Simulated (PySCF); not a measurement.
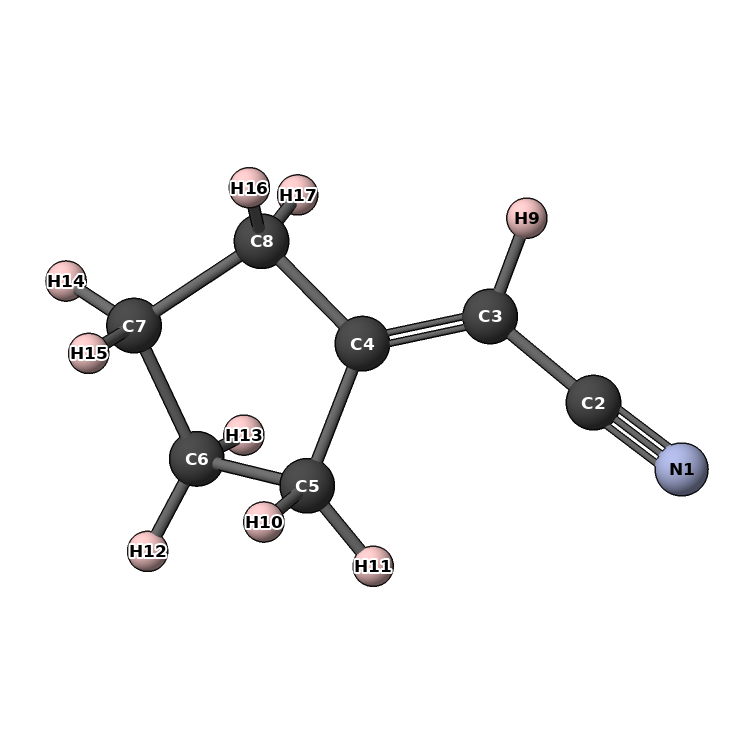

The questions are on isotropic NMR shieldings of the C atoms. Geometry: a frame of a GFN2-xTB molecular-dynamics simulation, not a minimum. Method: GIAO PBE0/pcSseg-1 NMR shielding, non-relativistic, gas phase (PySCF 2.14.0).

> Which C atom is the most shielded (lowest chemical shift)?

C6 (160.8 ppm).

> Which C atom is the least shielded (highest chemical shift)?

C4 (8.3 ppm).

> How wide is the range of C shifts?

152.5 ppm.

List the isotropic NMR shieldings of the C atoms.

| atom | σ (ppm) |
| --- | --- |
| C2 | 69.3 |
| C3 | 95.3 |
| C4 | 8.3 |
| C5 | 144.4 |
| C6 | 160.8 |
| C7 | 141.0 |
| C8 | 155.3 |

Cost: the PBE0/pcSseg-1 NMR shielding run behind this (17 atoms in its input) took 90 s on one thread (processor not recorded).
